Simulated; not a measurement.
CH₁₂O₃Si₄: geometry relaxation (part 2 of 3)

CH₁₂O₃Si₄; RKS PBE0-D4/def2-TZVP.

Geometry of the input (Å):
```
Si 0.1551  0.1681  0.6839
O  1.0051  -0.6079  -0.5166
Si 2.5079  -1.2776  -0.6844
O  -0.1963  1.6458  0.1385
Si -0.8701  2.6048  -1.0121
O  -1.1869  -0.6889  0.9448
Si -2.5562  -1.3896  0.3693
C  1.1664  0.2697  2.2179
H  2.6827  -2.3751  0.2995
H  2.5968  -1.8038  -2.0651
H  3.5485  -0.2437  -0.4573
H  -0.0578  2.5538  -2.2518
H  -2.2626  2.1807  -1.2913
H  -0.8688  3.9902  -0.4790
H  -3.3568  -0.4087  -0.4013
H  -3.3345  -1.8536  1.5451
H  -2.2094  -2.5535  -0.4817
H  2.0872  0.8323  2.0473
H  1.4287  -0.7255  2.5845
H  0.6028  0.7787  3.0028
```

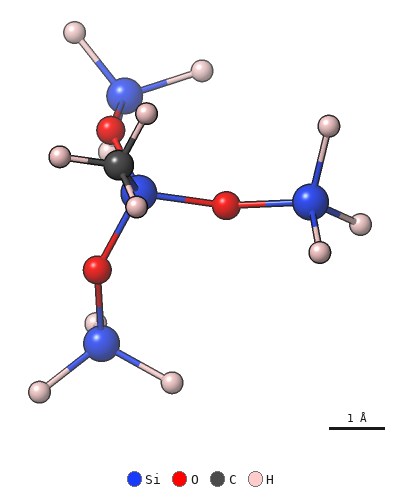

Fig. 1: The geometry at step 20 of the log (ball-and-stick view, seen at a tilt).

```
mean field -38874.73752121 eV, -1428.6202536609 hartree, gradient 2.0e-5 eV, S^2 0.000000; 1 other end points of the search recorded, 0 dependent functions left out
the calculation of the forces begins
reference -38874.73757158 eV, -1428.6202555122 hartree; 49, 49 occupied and 295, 295 virtual orbitals, 2233 factors
Total energy: -38875.27079683 eV, -1428.6398511785 hartree
Atom 0 at     0.223461     0.102030     1.014836 Å, force     0.001667     0.000659     0.002479 eV/Å
Atom 1 at     1.130884    -0.900428     0.107465 Å, force     0.001893     0.001018    -0.002308 eV/Å
Atom 2 at     2.199423    -1.054231    -1.119306 Å, force    -0.003531    -0.002261     0.002630 eV/Å
Atom 3 at     0.166637     1.558906     0.289920 Å, force     0.001763    -0.001824     0.000274 eV/Å
Atom 4 at    -0.580245     2.420543    -0.883431 Å, force    -0.002144     0.002386     0.003060 eV/Å
Atom 5 at    -1.278218    -0.522399     1.091309 Å, force    -0.001439    -0.001187    -0.003218 eV/Å
Atom 6 at    -2.320275    -1.416963     0.198446 Å, force     0.001093     0.001599     0.000122 eV/Å
Atom 7 at     0.918238     0.277833     2.708008 Å, force    -0.001552     0.000620     0.001146 eV/Å
Atom 8 at     3.500522    -1.524933    -0.580605 Å, force     0.001778     0.000795    -0.000742 eV/Å
Atom 9 at     1.679689    -2.049577    -2.089777 Å, force    -0.000504    -0.000795    -0.001144 eV/Å
Atom 10 at     2.394535     0.249180    -1.806378 Å, force     0.001277     0.000984     0.000210 eV/Å
Atom 11 at    -0.296054     1.829660    -2.217500 Å, force     0.001529    -0.000166    -0.002003 eV/Å
Atom 12 at    -2.049935     2.424657    -0.662642 Å, force    -0.002361    -0.000231     0.000059 eV/Å
Atom 13 at    -0.065375     3.810242    -0.835879 Å, force     0.001094    -0.000728    -0.001405 eV/Å
Atom 14 at    -2.296174    -0.971524    -1.221093 Å, force     0.000155     0.000251    -0.000446 eV/Å
Atom 15 at    -3.682946    -1.227393     0.751330 Å, force     0.000483    -0.001069     0.001049 eV/Å
Atom 16 at    -1.952266    -2.854366     0.259483 Å, force    -0.000900     0.000081     0.000973 eV/Å
Atom 17 at     1.909963     0.734045     2.673332 Å, force    -0.001274    -0.000629    -0.000349 eV/Å
Atom 18 at     1.005776    -0.697549     3.191107 Å, force     0.000255     0.000333    -0.000697 eV/Å
Atom 19 at     0.273890     0.908539     3.324038 Å, force     0.000719     0.000161     0.000309 eV/Å
Dipole moment:     0.065265     0.016305     0.050069 e Å
```

Trajectory as extended XYZ (Å, eV, eV/Å), 24 of the 75 frames kept, from step=1 to step=75
```
20
Properties=species:S:1:pos:R:3:forces:R:3 step=1 energy=-38875.20309
Si    0.1551    0.1681    0.6839    0.7735  -0.5920  -0.7665
O     1.0051   -0.6079   -0.5166    0.1172   0.1333   0.5064
Si    2.5079   -1.2776   -0.6844   -0.6933   0.2819   0.0011
O    -0.1963    1.6458    0.1385   -0.2502   0.3185  -0.1441
Si   -0.8701    2.6048   -1.0121    0.2273  -0.0423   0.3083
O    -1.1869   -0.6889    0.9448   -0.4214  -0.0874  -0.0035
Si   -2.5562   -1.3896    0.3693    0.2622   0.0401   0.2795
C     1.1664    0.2697    2.2179   -0.0975   0.0805   0.1150
H     2.6827   -2.3751    0.2995    0.0684  -0.0496   0.0112
H     2.5968   -1.8038   -2.0651    0.0751  -0.0367  -0.0175
H     3.5485   -0.2437   -0.4573    0.0845  -0.0093  -0.0028
H    -0.0578    2.5538   -2.2518   -0.0236  -0.0232  -0.0490
H    -2.2626    2.1807   -1.2913   -0.0393  -0.0350  -0.0392
H    -0.8688    3.9902   -0.4790   -0.0319  -0.0003  -0.0434
H    -3.3568   -0.4087   -0.4013   -0.0148   0.0238  -0.0596
H    -3.3345   -1.8536    1.5451   -0.0328  -0.0021  -0.0430
H    -2.2094   -2.5535   -0.4817   -0.0128   0.0017  -0.0576
H     2.0872    0.8323    2.0473   -0.0092  -0.0077  -0.0197
H     1.4287   -0.7255    2.5845   -0.0061   0.0000  -0.0223
H     0.6028    0.7787    3.0028    0.0246   0.0058   0.0465
20
Properties=species:S:1:pos:R:3:forces:R:3 step=4 energy=-38875.24252
Si    0.1749    0.1676    0.7087   -0.0116   0.0133   0.0228
O     1.0315   -0.5960   -0.4487   -0.0699   0.0312   0.0124
Si    2.4814   -1.2838   -0.7401    0.0884  -0.0514  -0.0358
O    -0.1967    1.6509    0.1661   -0.0128  -0.0067   0.0288
Si   -0.8442    2.5917   -1.0013   -0.0077  -0.0005   0.0008
O    -1.1840   -0.6794    0.9701    0.0009   0.0296   0.0189
Si   -2.5258   -1.3956    0.3756   -0.0047   0.0065  -0.0013
C     1.1299    0.3054    2.2781   -0.0419   0.0228   0.0033
H     2.7107   -2.4206    0.1903    0.0109   0.0006   0.0087
H     2.4888   -1.7797   -2.1345    0.0048  -0.0160  -0.0454
H     3.5712   -0.2884   -0.5619    0.0108  -0.0022   0.0080
H    -0.0255    2.5161   -2.2380    0.0044  -0.0049  -0.0097
H    -2.2312    2.1530   -1.3053    0.0030   0.0020  -0.0089
H    -0.8658    3.9903   -0.5085    0.0005   0.0077  -0.0001
H    -3.3177   -0.4231   -0.4217   -0.0007  -0.0082  -0.0054
H    -3.3393   -1.8742    1.5196   -0.0049  -0.0044   0.0042
H    -2.1571   -2.5484   -0.4850    0.0042  -0.0056  -0.0101
H     2.0598    0.8566    2.1229    0.0161   0.0032  -0.0059
H     1.3743   -0.6826    2.6736    0.0109  -0.0162   0.0042
H     0.5462    0.8364    3.0328   -0.0006  -0.0008   0.0107
20
Properties=species:S:1:pos:R:3:forces:R:3 step=7 energy=-38875.24810
Si    0.1603    0.1903    0.7594    0.0008  -0.0017  -0.0036
O     1.0153   -0.5760   -0.3976    0.0328  -0.0186  -0.0145
Si    2.4356   -1.2836   -0.7913   -0.0478   0.0206   0.0114
O    -0.2160    1.6728    0.2149   -0.0053   0.0126  -0.0054
Si   -0.8090    2.5829   -1.0065    0.0276  -0.0040  -0.0006
O    -1.2039   -0.6502    1.0204   -0.0144  -0.0049   0.0001
Si   -2.4959   -1.4151    0.3743    0.0235  -0.0174   0.0050
C     1.1093    0.3326    2.3312    0.0019  -0.0005   0.0029
H     2.6981   -2.4416    0.1044   -0.0050  -0.0047  -0.0167
H     2.3549   -1.7473   -2.1992    0.0042   0.0118   0.0370
H     3.5520   -0.3120   -0.6456   -0.0031  -0.0019  -0.0173
H     0.0534    2.4553   -2.2107   -0.0089  -0.0005   0.0086
H    -2.1894    2.1521   -1.3497    0.0034   0.0021  -0.0002
H    -0.8270    3.9977   -0.5599   -0.0044  -0.0064  -0.0042
H    -3.2951   -0.4726   -0.4515    0.0011  -0.0039   0.0016
H    -3.3303   -1.9298    1.4879   -0.0003   0.0046  -0.0085
H    -2.0513   -2.5505   -0.4762   -0.0049   0.0116   0.0047
H     2.0365    0.8895    2.1770   -0.0002   0.0010  -0.0002
H     1.3622   -0.6552    2.7236    0.0006   0.0004  -0.0007
H     0.5220    0.8570    3.0878   -0.0017  -0.0003   0.0004
20
Properties=species:S:1:pos:R:3:forces:R:3 step=11 energy=-38875.25078
Si    0.1407    0.2157    0.8124    0.0097  -0.0084  -0.0116
O     0.9863   -0.5513   -0.3493    0.0768  -0.0413  -0.0277
Si    2.3682   -1.2726   -0.8398   -0.0671   0.0270  -0.0011
O    -0.2308    1.6993    0.2649   -0.0397   0.0400  -0.0384
Si   -0.7573    2.5762   -1.0132    0.0326  -0.0307   0.0221
O    -1.2236   -0.6263    1.0738   -0.0656  -0.0180  -0.0229
Si   -2.4571   -1.4470    0.3770    0.0510   0.0087   0.0109
C     1.0888    0.3591    2.3842    0.0116  -0.0054  -0.0005
H     2.6570   -2.4617    0.0060    0.0014   0.0206  -0.0027
H     2.2004   -1.7012   -2.2508   -0.0030   0.0088   0.0230
H     3.5084   -0.3218   -0.7457   -0.0120  -0.0133   0.0099
H     0.1595    2.4015   -2.1714   -0.0139   0.0054   0.0203
H    -2.1245    2.1475   -1.4097    0.0115  -0.0018   0.0067
H    -0.7844    4.0043   -0.6123    0.0031  -0.0093  -0.0024
H    -3.2566   -0.5435   -0.4920    0.0115  -0.0034   0.0079
H    -3.3205   -1.9847    1.4571    0.0081   0.0020  -0.0071
H    -1.9312   -2.5691   -0.4457   -0.0099   0.0175   0.0173
H     2.0101    0.9264    2.2319   -0.0037  -0.0025   0.0016
H     1.3519   -0.6282    2.7713   -0.0012   0.0043  -0.0016
H     0.4963    0.8735    3.1438   -0.0011  -0.0002  -0.0037
20
Properties=species:S:1:pos:R:3:forces:R:3 step=14 energy=-38875.25206
Si    0.1206    0.2339    0.8430    0.0156  -0.0014   0.0120
O     0.9531   -0.5324   -0.3275    0.0207  -0.0188  -0.0285
Si    2.3088   -1.2572   -0.8743   -0.0129   0.0072   0.0162
O    -0.2500    1.7208    0.3019   -0.0272   0.0317  -0.0451
Si   -0.7155    2.5745   -1.0158    0.0204  -0.0318   0.0286
O    -1.2457   -0.6040    1.1109   -0.0509  -0.0254  -0.0295
Si   -2.4284   -1.4733    0.3842    0.0396   0.0202   0.0094
C     1.0797    0.3693    2.4087   -0.0092   0.0032  -0.0025
H     2.6201   -2.4549   -0.0513   -0.0095  -0.0121   0.0005
H     2.0893   -1.6659   -2.2832    0.0011   0.0041   0.0092
H     3.4606   -0.3211   -0.8003    0.0016   0.0149  -0.0095
H     0.2553    2.3838   -2.1262   -0.0124  -0.0004   0.0160
H    -2.0618    2.1340   -1.4676    0.0123   0.0036   0.0013
H    -0.7625    4.0087   -0.6415   -0.0017  -0.0002   0.0015
H    -3.2128   -0.6088   -0.5371    0.0093  -0.0109   0.0079
H    -3.3203   -2.0090    1.4410   -0.0004   0.0022   0.0009
H    -1.8433   -2.6009   -0.3891   -0.0055   0.0181   0.0113
H     1.9985    0.9393    2.2545    0.0049   0.0008  -0.0017
H     1.3459   -0.6193    2.7890    0.0017  -0.0047   0.0014
H     0.4896    0.8788    3.1734    0.0025  -0.0004   0.0005
20
Properties=species:S:1:pos:R:3:forces:R:3 step=17 energy=-38875.25284
Si    0.1016    0.2444    0.8547   -0.0050   0.0050   0.0079
O     0.9187   -0.5204   -0.3287   -0.0352   0.0105  -0.0004
Si    2.2679   -1.2409   -0.8929    0.0573  -0.0099   0.0186
O    -0.2708    1.7352    0.3241    0.0075  -0.0123   0.0062
Si   -0.6845    2.5825   -1.0130   -0.0171   0.0075  -0.0214
O    -1.2684   -0.5862    1.1300    0.0184   0.0066  -0.0004
Si   -2.4147   -1.4962    0.3988   -0.0268  -0.0086  -0.0183
C     1.0787    0.3664    2.4103    0.0082  -0.0039  -0.0011
H     2.5908   -2.4408   -0.0761   -0.0127  -0.0002  -0.0082
H     2.0358   -1.6458   -2.3002   -0.0067   0.0010   0.0000
H     3.4195   -0.3019   -0.8294   -0.0124   0.0021  -0.0082
H     0.3400    2.4057   -2.0753    0.0028   0.0054   0.0066
H    -1.9996    2.1231   -1.5327    0.0076   0.0006   0.0075
H    -0.7735    4.0157   -0.6413    0.0051  -0.0066   0.0002
H    -3.1710   -0.6823   -0.5896    0.0094  -0.0041   0.0100
H    -3.3437   -1.9933    1.4431    0.0105   0.0020  -0.0051
H    -1.7916   -2.6489   -0.3034   -0.0024   0.0033   0.0106
H     2.0028    0.9257    2.2456   -0.0057  -0.0036   0.0017
H     1.3385   -0.6266    2.7846   -0.0012   0.0062  -0.0016
H     0.5052    0.8808    3.1843   -0.0013  -0.0012  -0.0048
20
Properties=species:S:1:pos:R:3:forces:R:3 step=20 energy=-38875.25348
Si    0.0873    0.2458    0.8476   -0.0025   0.0008  -0.0075
O     0.8883   -0.5171   -0.3490    0.0084  -0.0090  -0.0058
Si    2.2509   -1.2279   -0.8998   -0.0219   0.0110   0.0019
O    -0.2839    1.7406    0.3284    0.0089  -0.0033   0.0052
Si   -0.6634    2.6027   -1.0094   -0.0031   0.0113  -0.0204
O    -1.2838   -0.5790    1.1313    0.0075  -0.0010   0.0058
Si   -2.4171   -1.5195    0.4185   -0.0166  -0.0199  -0.0144
C     1.0816    0.3543    2.3930    0.0068   0.0015   0.0034
H     2.5757   -2.4221   -0.0762    0.0042   0.0019  -0.0001
H     2.0264   -1.6413   -2.3059    0.0043  -0.0015   0.0003
H     3.3900   -0.2745   -0.8376    0.0017  -0.0038   0.0018
H     0.4129    2.4779   -2.0285   -0.0155   0.0003   0.0152
H    -1.9421    2.1178   -1.5936    0.0150   0.0059   0.0051
H    -0.8062    4.0255   -0.6136   -0.0007  -0.0130  -0.0038
H    -3.1330   -0.7571   -0.6395    0.0114  -0.0151   0.0170
H    -3.3819   -1.9459    1.4626    0.0121   0.0072  -0.0174
H    -1.7851   -2.7201   -0.1923   -0.0132   0.0267   0.0127
H     2.0115    0.9013    2.2198   -0.0063  -0.0017   0.0015
H     1.3317   -0.6418    2.7654   -0.0009   0.0031  -0.0007
H     0.5219    0.8767    3.1717    0.0004  -0.0015   0.0004
20
Properties=species:S:1:pos:R:3:forces:R:3 step=24 energy=-38875.25377
Si    0.0816    0.2437    0.8418    0.0044   0.0002   0.0024
O     0.8714   -0.5198   -0.3630   -0.0048  -0.0004   0.0027
Si    2.2421   -1.2211   -0.9052    0.0050  -0.0020   0.0009
O    -0.2860    1.7415    0.3295   -0.0017   0.0060  -0.0074
Si   -0.6540    2.6131   -1.0061    0.0016  -0.0045   0.0070
O    -1.2899   -0.5769    1.1333   -0.0071  -0.0048  -0.0012
Si   -2.4215   -1.5279    0.4305    0.0045   0.0045   0.0006
C     1.0860    0.3451    2.3818   -0.0064   0.0004  -0.0022
H     2.5765   -2.4069   -0.0734   -0.0006  -0.0012  -0.0006
H     2.0272   -1.6453   -2.3096    0.0011   0.0011   0.0006
H     3.3734   -0.2586   -0.8431   -0.0004   0.0010  -0.0026
H     0.4496    2.5279   -1.9981   -0.0017  -0.0007   0.0005
H    -1.9050    2.1066   -1.6287    0.0017   0.0006   0.0002
H    -0.8409    4.0256   -0.5948   -0.0012  -0.0010  -0.0007
H    -3.1006   -0.7988   -0.6726    0.0013  -0.0018   0.0022
H    -3.4162   -1.8982    1.4663    0.0008   0.0011  -0.0026
H    -1.7942   -2.7590   -0.1169   -0.0013   0.0024   0.0009
H     2.0124    0.8971    2.2075    0.0026   0.0014  -0.0010
H     1.3415   -0.6521    2.7470    0.0007  -0.0018  -0.0003
H     0.5280    0.8605    3.1665    0.0014  -0.0006   0.0004
20
Properties=species:S:1:pos:R:3:forces:R:3 step=27 energy=-38875.25383
Si    0.0809    0.2420    0.8424   -0.0039   0.0003  -0.0076
O     0.8657   -0.5233   -0.3649    0.0021  -0.0035   0.0032
Si    2.2410   -1.2178   -0.9055   -0.0012   0.0042  -0.0020
O    -0.2854    1.7406    0.3315    0.0058  -0.0015   0.0091
Si   -0.6545    2.6115   -1.0036   -0.0055   0.0020  -0.0072
O    -1.2923   -0.5751    1.1363    0.0065   0.0025   0.0078
Si   -2.4242   -1.5239    0.4320   -0.0070  -0.0026  -0.0052
C     1.0910    0.3394    2.3786    0.0033  -0.0007   0.0017
H     2.5841   -2.3980   -0.0691    0.0002   0.0008  -0.0003
H     2.0278   -1.6488   -2.3080   -0.0009  -0.0013   0.0000
H     3.3656   -0.2469   -0.8501   -0.0001  -0.0007   0.0015
H     0.4579    2.5444   -1.9869    0.0013   0.0014  -0.0001
H    -1.8929    2.0902   -1.6388   -0.0006  -0.0004   0.0002
H    -0.8650    4.0198   -0.5894    0.0015  -0.0004  -0.0003
H    -3.0792   -0.8054   -0.6922    0.0005   0.0005  -0.0008
H    -3.4384   -1.8665    1.4583    0.0011  -0.0004   0.0000
H    -1.8032   -2.7703   -0.0867    0.0001  -0.0010   0.0003
H     2.0155    0.8941    2.2021   -0.0018  -0.0013   0.0007
H     1.3508   -0.6592    2.7376   -0.0008   0.0018  -0.0001
H     0.5363    0.8496    3.1690   -0.0002   0.0001  -0.0009
20
Properties=species:S:1:pos:R:3:forces:R:3 step=30 energy=-38875.25393
Si    0.0856    0.2358    0.8483   -0.0099   0.0063   0.0020
O     0.8649   -0.5349   -0.3591    0.0027  -0.0054  -0.0026
Si    2.2461   -1.2119   -0.9070   -0.0015   0.0016  -0.0026
O    -0.2752    1.7361    0.3372    0.0042   0.0012  -0.0050
Si   -0.6634    2.5973   -0.9996    0.0003  -0.0049   0.0066
O    -1.2911   -0.5750    1.1453   -0.0012  -0.0071  -0.0061
Si   -2.4291   -1.5060    0.4252    0.0026   0.0065   0.0043
C     1.0993    0.3301    2.3820    0.0033  -0.0006   0.0026
H     2.6178   -2.3770   -0.0614    0.0004   0.0042  -0.0012
H     2.0249   -1.6626   -2.3021   -0.0003  -0.0001   0.0008
H     3.3547   -0.2215   -0.8748   -0.0021  -0.0026   0.0017
H     0.4477    2.5476   -1.9851    0.0024  -0.0002  -0.0024
H    -1.8940    2.0526   -1.6304   -0.0010   0.0004  -0.0002
H    -0.8969    4.0026   -0.5882   -0.0003   0.0022   0.0006
H    -3.0412   -0.7857   -0.7221    0.0007  -0.0012   0.0018
H    -3.4738   -1.8133    1.4320    0.0011   0.0009  -0.0008
H    -1.8256   -2.7722   -0.0647    0.0011  -0.0026  -0.0011
H     2.0241    0.8837    2.2036    0.0002   0.0001   0.0003
H     1.3589   -0.6693    2.7387   -0.0007  -0.0004   0.0010
H     0.5478    0.8399    3.1746   -0.0019   0.0016   0.0004
20
Properties=species:S:1:pos:R:3:forces:R:3 step=33 energy=-38875.25400
Si    0.0863    0.2330    0.8510    0.0075  -0.0021   0.0017
O     0.8640   -0.5404   -0.3560    0.0002  -0.0022   0.0079
Si    2.2472   -1.2068   -0.9114   -0.0022   0.0024  -0.0060
O    -0.2686    1.7342    0.3384   -0.0038  -0.0009  -0.0009
Si   -0.6611    2.5927   -0.9988    0.0012   0.0027  -0.0005
O    -1.2913   -0.5765    1.1469   -0.0014   0.0052  -0.0042
Si   -2.4298   -1.5040    0.4236   -0.0011  -0.0045   0.0018
C     1.0969    0.3274    2.3872   -0.0033   0.0000  -0.0016
H     2.6371   -2.3633   -0.0626    0.0020   0.0020   0.0005
H     2.0188   -1.6673   -2.3021    0.0002  -0.0011  -0.0001
H     3.3460   -0.2054   -0.8943    0.0005  -0.0016   0.0024
H     0.4448    2.5363   -1.9902   -0.0016  -0.0005   0.0010
H    -1.8970    2.0505   -1.6213    0.0006   0.0005   0.0005
H    -0.8874    4.0003   -0.5903    0.0003  -0.0014  -0.0004
H    -3.0338   -0.7837   -0.7278    0.0004  -0.0007   0.0003
H    -3.4801   -1.8046    1.4265    0.0001   0.0005  -0.0009
H    -1.8295   -2.7743   -0.0607   -0.0011   0.0025   0.0002
H     2.0263    0.8734    2.2095   -0.0005  -0.0004  -0.0001
H     1.3472   -0.6717    2.7511    0.0001   0.0009  -0.0009
H     0.5454    0.8464    3.1742    0.0020  -0.0014  -0.0009
20
Properties=species:S:1:pos:R:3:forces:R:3 step=36 energy=-38875.25415
Si    0.0877    0.2232    0.8587    0.0070  -0.0037  -0.0089
O     0.8606   -0.5610   -0.3446    0.0176  -0.0101   0.0070
Si    2.2541   -1.1891   -0.9204    0.0001   0.0066   0.0049
O    -0.2521    1.7268    0.3419   -0.0038  -0.0110   0.0108
Si   -0.6579    2.5780   -0.9957   -0.0010   0.0080  -0.0101
O    -1.2971   -0.5753    1.1514    0.0058   0.0179   0.0009
Si   -2.4380   -1.4926    0.4192   -0.0116  -0.0118  -0.0046
C     1.0946    0.3135    2.3973    0.0043  -0.0004   0.0044
H     2.7058   -2.3133   -0.0572   -0.0048   0.0166  -0.0108
H     2.0085   -1.6870   -2.2956    0.0032   0.0016   0.0068
H     3.3174   -0.1486   -0.9504   -0.0155  -0.0150   0.0019
H     0.4344    2.5083   -2.0012   -0.0003  -0.0003   0.0005
H    -1.9046    2.0381   -1.5984   -0.0003   0.0012   0.0008
H    -0.8712    3.9896   -0.5946    0.0003   0.0004   0.0003
H    -3.0032   -0.7804   -0.7568    0.0004  -0.0016   0.0027
H    -3.5152   -1.7563    1.4040    0.0029   0.0014  -0.0024
H    -1.8524   -2.7818   -0.0314   -0.0011   0.0012   0.0008
H     2.0319    0.8462    2.2192   -0.0060  -0.0027   0.0012
H     1.3306   -0.6868    2.7678   -0.0005   0.0057  -0.0028
H     0.5477    0.8447    3.1794    0.0033  -0.0040  -0.0033
```

Run time: the PBE0-D4/def2-TZVP relaxation behind this (20 atoms in its input) took 1.9 min of wall time on one NVIDIA H100 GPU, with 5 threads of AMD EPYC 7R13. Launch command: `dft run in.yaml --threads 5 --pin off --events-out ev --progress --plain --max-ram 66560MiB --backend cuda --devices 0, --max-vram 37GiB`. The host and GPU were shared, and the program was a development build.
